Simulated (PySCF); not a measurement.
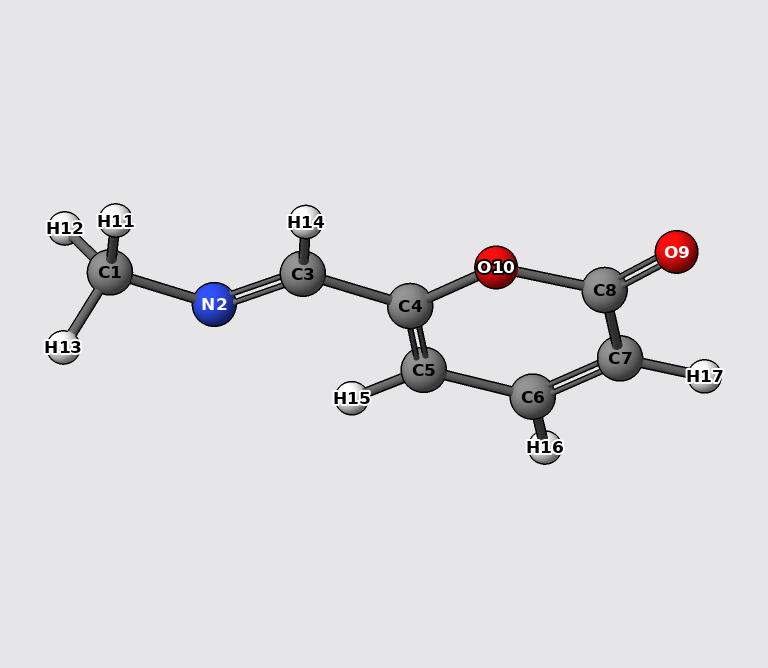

The questions are on isotropic NMR shieldings of the O atoms. The geometry was computed by an optimisation with GFN2-xTB. No frequency run is at hand to confirm it as a minimum. Level of theory: GIAO PBE0/pcSseg-1 NMR shielding, non-relativistic, gas phase (PySCF 2.14.0).

Give the isotropic NMR shieldings of the O atoms atom by atom.

```tsv
atom	σ (ppm)
O9	−87.5
O10	30.8
```

Timing: the PBE0/pcSseg-1 NMR shielding run behind this (17 atoms in its input) took 38 s (wall time) on one thread of Arm Neoverse V1, with a peak memory of 0.98 GiB. The host was shared with other jobs, which can slow a run.
